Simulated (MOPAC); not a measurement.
**ZnGeSiH5F (SMILES [F][Zn][SiH2][GeH3]): a chain of runs**

Aim: a geometry optimisation (singlet ZnGeSiH5F, MNDO), then vibrational wavenumbers (singlet ZnGeSiH5F, MNDO), then energy and one-electron properties (singlet ZnGeSiH5F, MNDO), then a single-point energy (doublet ZnGeSiH5F+, MNDO), then a geometry optimisation (doublet ZnGeSiH5F+, MNDO) of FGeH5SiZn. 

Program for the calculation: MOPAC 23.2.5.

6 further runs of the same task are left out: 4 that didn't finish, 2 set aside as unsound or not needed.

## (1) Starting point

The species is ZnGeSiH5F (9 atoms), meant as a singlet with charge 0. SMILES: `[F][Zn][SiH2][GeH3]`. All atoms were displaced at random from a relaxed shape. The run starts from this shape.

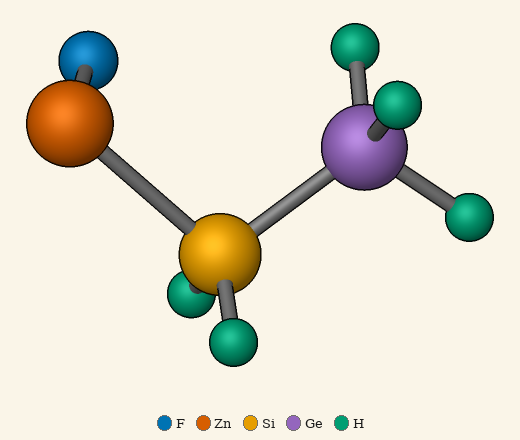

Viewed from a chosen angle; fluorine blue, zinc orange, silicon amber, germanium purple, hydrogen teal.

## (2) A structure relaxation at MNDO (run 1)

Contents of input.mop:

```
mndo cycles=300 bfgs gnorm=0.1 precise aux(precision=9) threads=1
FGeH5SiZn optimise
[F][Zn][SiH2][GeH3]
F      1.826893 +1    -1.939640 +1    -0.862364 +1
Zn     2.470372 +1    -0.655286 +1     0.548402 +1
Si     0.633381 +1     0.853889 +1    -0.334998 +1
Ge    -1.185035 +1    -0.174003 +1     0.351684 +1
H      0.738571 +1     0.835898 +1    -1.780846 +1
H      0.733784 +1     2.188905 +1     0.210878 +1
H     -2.477760 +1     0.648786 +1    -0.138365 +1
H     -1.340531 +1    -1.631074 +1    -0.116999 +1
H     -1.309406 +1    -0.122684 +1     1.983263 +1
```

Run with:

```bash
$ mopac input.mop
```

input.out (excerpt; [...] marks lines left out):

```text
MOPAC v23.2.5
MNDO CALCULATION RESULTS
[...]
 *  GNORM      - EXIT WHEN GRADIENT NORM DROPS BELOW 0.100
[...]
           Empirical Formula: H5 F Zn Si Ge  =     9 atoms
      MOLECULAR POINT GROUP   :   C1
[...]
 CYCLE:     1 TIME:   0.008 TIME LEFT:  2.00D  GRAD.:    93.306 HEAT:  28.63026
[...]
 CYCLE:   105 TIME:   0.000 TIME LEFT:  2.00D  GRAD.:     0.420 HEAT: 0.5110599
[...]
     SCF FIELD WAS ACHIEVED
[...]
          FINAL HEAT OF FORMATION =          0.51099 KCAL/MOL =       2.13798 KJ/MOL
          COSMO AREA              =        148.14 SQUARE ANGSTROMS
          COSMO VOLUME            =        136.09 CUBIC ANGSTROMS
          GRADIENT NORM           =          0.08211          =       0.02737 PER ATOM
          IONIZATION POTENTIAL    =          9.246984 EV
          HOMO LUMO ENERGIES (EV) =         -9.247 -0.604
          NO. OF FILLED LEVELS    =         11
          MOLECULAR WEIGHT        =        190.0934         POINT GROUP:  C1
[...]
                             CARTESIAN COORDINATES
   1    F        3.500247202    -2.057962276    -0.107812117
   2   Zn        2.264060055    -0.887520565    -0.234945707
   3   Si        0.574020884     0.687067738    -0.399856161
   4   Ge       -1.465511993     0.042598933     0.541824283
   5    H        0.428114343     0.962328892    -1.745647339
   6    H        1.049738938     1.836785394     0.200130305
   7    H       -2.491321690     1.077787073     0.282775234
   8    H       -1.934101103    -1.236409369    -0.039572491
   9    H       -1.336737541    -0.131879122     2.006749274
           Empirical Formula: H5 F Zn Si Ge  =     9 atoms
      MOLECULAR POINT GROUP   :   C1
[...]
              NET ATOMIC CHARGES AND DIPOLE CONTRIBUTIONS
  ATOM NO.   TYPE          CHARGE      No. of ELECS.   s-Pop       p-Pop
    1          F          -0.449124        7.4491     1.84223     5.60689
    2         Zn           0.211690        1.7883     0.98541     0.80290
    3         Si           0.711555        3.2884     1.16172     2.12673
    4         Ge           1.245112        2.7549     0.94524     1.80965
    5          H          -0.291991        1.2920     1.29199
    6          H          -0.291985        1.2920     1.29199
    7          H          -0.378435        1.3784     1.37843
    8          H          -0.378470        1.3785     1.37847
    9          H          -0.378352        1.3784     1.37835
 DIPOLE           X         Y         Z       TOTAL
 POINT-CHG.    -3.650     2.743    -0.054     4.566
 HYBRID         1.665    -0.975    -0.100     1.932
 SUM           -1.985     1.768    -0.153     2.663
[...]
 * JOB ENDED NORMALLY *
[...]
```

Run time: 0.41 s. Hardware: 1 thread of Arm Neoverse N1, shared host.

The path in brief:

```csv
step,energy from the first frame kept (eV),largest force (eV/Å)
0,0.0000,2.8996
5,-0.8664,1.8924
10,-1.0999,0.3998
15,-1.1716,0.3186
20,-1.1989,0.1602
25,-1.2075,0.0579
30,-1.2130,0.0774
35,-1.2151,0.0522
40,-1.2160,0.0115
45,-1.2166,0.0602
50,-1.2181,0.0327
55,-1.2184,0.0073
60,-1.2184,0.0031
65,-1.2184,0.0033
70,-1.2184,0.0054
75,-1.2184,0.0093
80,-1.2186,0.0028
85,-1.2186,0.0061
90,-1.2187,0.0161
95,-1.2190,0.0176
100,-1.2192,0.0283
104,-1.2194,0.0124
```

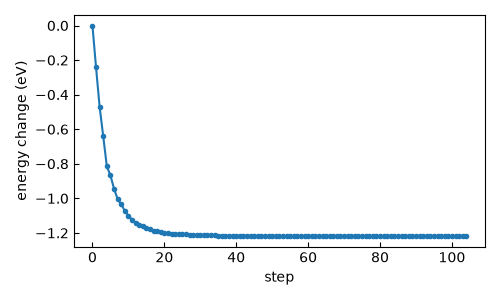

Energy along the run.

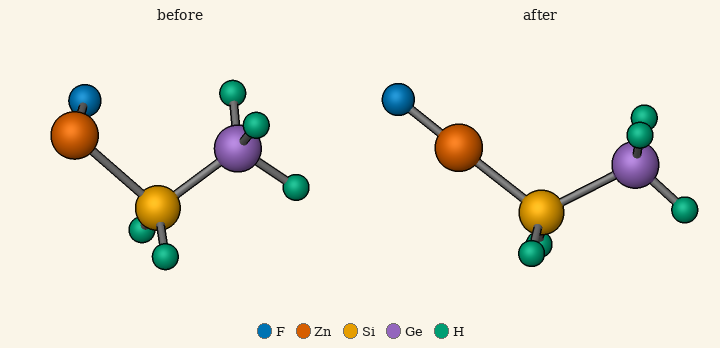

Before and after, at one scale.

After the run. Bond lengths: F1–Zn2 1.707 Å, Zn2–Si3 2.316 Å, Si3–Ge4 2.337 Å, Si3–H5 1.381 Å, Si3–H6 1.381 Å, Ge4–H7 1.480 Å, Ge4–H8 1.481 Å, Ge4–H9 1.481 Å. Some angles: F1–Zn2–Si3 179.5°, Zn2–Si3–Ge4 114.9°, Zn2–Si3–H5 106.4°, Zn2–Si3–H6 106.5°, Ge4–Si3–H5 110.8°, Ge4–Si3–H6 110.8°, Si3–Ge4–H7 110.0°, Si3–Ge4–H8 110.9°, Si3–Ge4–H9 110.8°, H5–Si3–H6 107.1°.

## (3) The harmonic vibrations at MNDO (run 2)

Contents of run.mop:

```
mndo thermo(100,1000,300) force let charge=0 aux(precision=6) t=10m threads=1
FGeH5SiZn frequencies

F      3.500247 1    -2.057962 1    -0.107812 1
Zn     2.264060 1    -0.887521 1    -0.234946 1
Si     0.574021 1     0.687068 1    -0.399856 1
Ge    -1.465512 1     0.042599 1     0.541824 1
H      0.428114 1     0.962329 1    -1.745647 1
H      1.049739 1     1.836785 1     0.200130 1
H     -2.491322 1     1.077787 1     0.282775 1
H     -1.934101 1    -1.236409 1    -0.039572 1
H     -1.336738 1    -0.131879 1     2.006749 1
```

Run with:

```bash
$ mopac run.mop
```

run.out (excerpt; [...] marks lines left out):

```text
MOPAC v23.2.5
MNDO CALCULATION RESULTS
[...]
           Empirical Formula: H5 F Zn Si Ge  =     9 atoms
      MOLECULAR POINT GROUP   :   C1
[...]
 DIPOLE           X         Y         Z       TOTAL
 POINT-CHG.     4.528     0.587     0.068     4.566
 HYBRID        -1.867    -0.495    -0.057     1.932
 SUM            2.661     0.092     0.011     2.663
          GRADIENT NORM =   0.08238
[...]
         ENERGY IS NOT MEANINGFULL. ZERO POINT ENERGY PRINTED
[...]
 FREQUENCY           -19.07         Ge4 -- H 7         +32.3% (-99.9%)      0.1%
[...]
 FREQUENCY            45.33         Si3 -- Ge4         +27.3% (407.7%)      1.3%
[...]
 FREQUENCY          2105.19         Ge4 -- H 7         +63.7% ( 80.3%)     99.7%
[...]
 FREQUENCY          2129.63         Ge4 -- H 7         +36.3% ( 59.5%)     99.2%
[...]
 FREQUENCY          2328.08         Si3 -- H 5         +52.6% ( 73.3%)     98.3%
[...]
 FREQUENCY          2341.27         Si3 -- H 6         +52.8% ( 72.2%)     98.5%
[...]
           FORCE CONSTANT IN CARTESIAN COORDINATES (Millidynes/A)
    ATOM   CHEMICAL       X               Y               Z
   NUMBER   SYMBOL  FORCE CONSTANT  FORCE CONSTANT  FORCE CONSTANT
      1       F        4.591689        0.023720        0.026322
      2      Zn        5.745298        0.158704        0.154758
      3      Si        2.249874        3.259368        4.245523
      4      Ge        3.961600        3.404377        4.105093
      5       H        0.442654        0.773352        2.390292
      6       H        0.447762        1.298400        1.864324
      7       H        2.590038        0.239761        0.270688
      8       H        0.512483        1.151187        1.434269
      9       H        0.360006        0.593915        2.143145
[...]
 * JOB ENDED NORMALLY *
[...]
```

Run time: 0.18 s. Hardware: 1 thread of Arm Neoverse N1, shared host.

## (4) Energy and one-electron properties at MNDO (run 3)

Contents of run.mop:

```
1SCF ESP LOCALIZE PRTINT MNDO AUX(PRECISION=9) THREADS=1
FGeH5SiZn
[F][Zn][SiH2][GeH3]
F      3.500247 +1    -2.057962 +1    -0.107812 +1
Zn     2.264060 +1    -0.887521 +1    -0.234946 +1
Si     0.574021 +1     0.687068 +1    -0.399856 +1
Ge    -1.465512 +1     0.042599 +1     0.541824 +1
H      0.428114 +1     0.962329 +1    -1.745647 +1
H      1.049739 +1     1.836785 +1     0.200130 +1
H     -2.491322 +1     1.077787 +1     0.282775 +1
H     -1.934101 +1    -1.236409 +1    -0.039572 +1
H     -1.336738 +1    -0.131879 +1     2.006749 +1
```

Run with:

```bash
$ mopac run.mop
```

run.out (excerpt; [...] marks lines left out):

```text
MOPAC v23.2.5
MNDO CALCULATION RESULTS
[...]
           Empirical Formula: H5 F Zn Si Ge  =     9 atoms
      MOLECULAR POINT GROUP   :   C1
[...]
     SCF FIELD WAS ACHIEVED
[...]
          FINAL HEAT OF FORMATION =          0.51101 KCAL/MOL =       2.13805 KJ/MOL
          COSMO AREA              =        148.14 SQUARE ANGSTROMS
          COSMO VOLUME            =        136.09 CUBIC ANGSTROMS
          IONIZATION POTENTIAL    =          9.247122 EV
          HOMO LUMO ENERGIES (EV) =         -9.247 -0.604
          NO. OF FILLED LEVELS    =         11
          MOLECULAR WEIGHT        =        190.0934         POINT GROUP:  C1
[...]
                             CARTESIAN COORDINATES
   1    F        3.500247000    -2.057962000    -0.107812000
   2   Zn        2.264060000    -0.887521000    -0.234946000
   3   Si        0.574021000     0.687068000    -0.399856000
   4   Ge       -1.465512000     0.042599000     0.541824000
   5    H        0.428114000     0.962329000    -1.745647000
   6    H        1.049739000     1.836785000     0.200130000
   7    H       -2.491322000     1.077787000     0.282775000
   8    H       -1.934101000    -1.236409000    -0.039572000
   9    H       -1.336738000    -0.131879000     2.006749000
[...]
              NET ATOMIC CHARGES AND DIPOLE CONTRIBUTIONS
  ATOM NO.   TYPE          CHARGE      No. of ELECS.   s-Pop       p-Pop
    1          F          -0.449176        7.4492     1.84223     5.60694
    2         Zn           0.211418        1.7886     0.98558     0.80300
    3         Si           0.712924        3.2871     1.16170     2.12538
    4         Ge           1.244310        2.7557     0.94532     1.81037
    5          H          -0.292275        1.2923     1.29228
    6          H          -0.292271        1.2923     1.29227
    7          H          -0.378326        1.3783     1.37833
    8          H          -0.378361        1.3784     1.37836
    9          H          -0.378243        1.3782     1.37824
 DIPOLE           X         Y         Z       TOTAL
 POINT-CHG.    -3.650     2.745    -0.055     4.567
 HYBRID         1.665    -0.976    -0.099     1.932
 SUM           -1.985     1.768    -0.154     2.663
[...]
 * JOB ENDED NORMALLY                                                         *
[...]
```

Wall time 0.04 s (1 thread of Arm Neoverse N1, shared host).

Atomic charges (e):

```csv
atom,program's own
F1,-0.449
Zn2,+0.211
Si3,+0.713
Ge4,+1.244
H5,-0.292
H6,-0.292
H7,-0.378
H8,-0.378
H9,-0.378
```

## (5) The doublet cation: the energy at MNDO (run 4)

Contents of fgeh5sizn.mop:

```
1SCF DISP RHF OPEN(1,1) CHARGE=1 DOUBLET MNDO AUX(PRECISION=6) THREADS=1
MNDO energy

F 3.500247 1 -2.057962 1 -0.107812 1
Zn 2.264060 1 -0.887521 1 -0.234946 1
Si 0.574021 1 0.687068 1 -0.399856 1
Ge -1.465512 1 0.042599 1 0.541824 1
H 0.428114 1 0.962329 1 -1.745647 1
H 1.049739 1 1.836785 1 0.200130 1
H -2.491322 1 1.077787 1 0.282775 1
H -1.934101 1 -1.236409 1 -0.039572 1
H -1.336738 1 -0.131879 1 2.006749 1
```

Run with:

```bash
$ mopac fgeh5sizn.mop
```

fgeh5sizn.out (excerpt; [...] marks lines left out):

```text
MOPAC v23.2.5
MNDO CALCULATION RESULTS
[...]
           Empirical Formula: H5 F Zn Si Ge  =     9 atoms
      MOLECULAR POINT GROUP   :   C1
[...]
     SCF FIELD WAS ACHIEVED
[...]
                              SUM =        208.09229 KCAL/MOL = FINAL HEAT OF FORMATION
          TOTAL ENERGY            =       -738.20814 EV
          ELECTRONIC ENERGY       =      -1591.93298 EV
          CORE-CORE REPULSION     =        853.72485 EV
          COSMO AREA              =        148.14 SQUARE ANGSTROMS
          COSMO VOLUME            =        136.09 CUBIC ANGSTROMS
          IONIZATION POTENTIAL    =         15.344177 EV          STATE:   1 DOUBLET A
          HOMO (SOMO) LUMO (EV)   =      -15.935 (-12.039) -6.535
          NO. OF FILLED LEVELS    =         10
          AND NO. OF OPEN LEVELS  =          1
          MOLECULAR WEIGHT        =        190.0934         POINT GROUP:  C1
[...]
              NET ATOMIC CHARGES AND DIPOLE CONTRIBUTIONS
  ATOM NO.   TYPE          CHARGE      No. of ELECS.   s-Pop       p-Pop
    1          F          -0.314424        7.3144     1.83833     5.47609
    2         Zn           0.461215        1.5388     0.77968     0.75910
    3         Si           0.891207        3.1088     1.21983     1.88897
    4         Ge           1.412969        2.5870     0.95202     1.63501
    5          H          -0.259528        1.2595     1.25953
    6          H          -0.259469        1.2595     1.25947
    7          H          -0.301767        1.3018     1.30177
    8          H          -0.315899        1.3159     1.31590
    9          H          -0.314304        1.3143     1.31430
 DIPOLE           X         Y         Z       TOTAL
 POINT-CHG.    -4.068     3.221    -0.133     5.191
 HYBRID         1.321     0.394    -0.604     1.505
 SUM           -2.748     3.615    -0.736     4.600
[...]
 * JOB ENDED NORMALLY *
[...]
```

Wall time 0.04 s (1 thread of Arm Neoverse N1, shared host).

(Part 1 of 2 ends here.)
